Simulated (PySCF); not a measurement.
```xyz
17

C    -3.0403    0.5846   -0.8791
C    -2.2613   -0.1952   -0.1417
C    -0.8103   -0.1177   -0.0428
C    -0.0492    0.5340   -0.9487
O     1.2993    0.6315   -0.9043
C     1.9431    0.0159    0.1107
N     3.2981    0.1224    0.0164
C     1.2784   -0.6755    1.0762
C    -0.1384   -0.7843    1.0646
S    -0.9492   -1.6049    2.2508
H    -2.6584    1.3844   -1.4918
H    -4.1082    0.4537   -0.8849
H    -2.6981   -0.9566    0.4908
H    -0.4456    1.0483   -1.8104
H     3.6608    0.8148   -0.6173
H     3.8444   -0.0898    0.8319
H     1.8278   -1.1537    1.8698
```

Geometry: GFN2-xTB.

The calculation used PBE0/pcSseg-1, SCF density, gas phase, non-relativistic (PySCF).

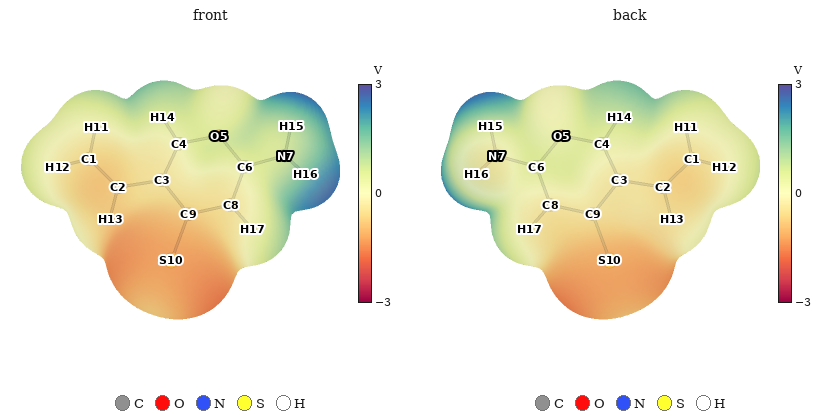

C7H7NOS. The molecular electrostatic potential painted on the density surface at 0.002 e/bohr³, seen from the front and from behind; the colour scale runs from red (negative) to blue (positive).

> Where is the surface potential most negative and most positive?

The most negative region (about −1.6 V) lies over S10, the most positive (about +2.6 V) over H15 and H16.

The PBE0/pcSseg-1 NMR shielding run behind this (17 atoms in its input) took 2 min of wall time on one thread of Intel Xeon at 2.7 GHz, with a peak memory of 0.94 GiB. The host was shared with other jobs, which can slow a run.
